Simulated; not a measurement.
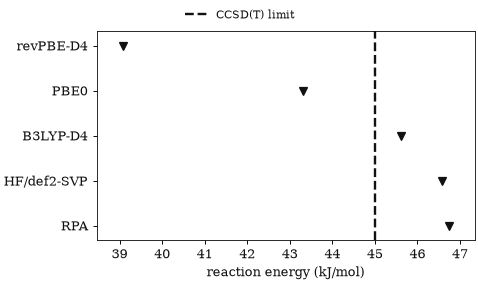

Electronic reaction energy of C₂H₇FOSi (CO[SiH](C)F) + CH₅N (CN) → C₂H₈FNSi (CN[SiH](C)F) + CH₄O (CO) (SMILES in brackets) at several levels (functionals in def2-TZVPP unless a basis is named), isolated molecules at PBE0-D4 triple-zeta geometries, minima by their frequencies, no zero-point or thermal terms. The line is frozen-core CCSD(T) at the basis limit (MP2 extrapolated from triple and quadruple zeta, plus CCSD(T) less MP2 in a smaller set). RPA holds a correlation term that converges slowly with the basis, so part of the distance to the limit is basis error. No dispersion term is added to PBE0. The distance of HF/def2-SVP to the limit includes basis error.

> Which level comes closest to the line (CCSD(T) limit), and which misses most?

Closest B3LYP-D4 (45.6 kJ/mol), against 45.0 kJ/mol; farthest revPBE-D4 (39.1 kJ/mol).

> What range do the values span, the line included?

From 39.1 kJ/mol (revPBE-D4) to 46.7 kJ/mol (RPA).

Caveats: one conformer of each flexible molecule.
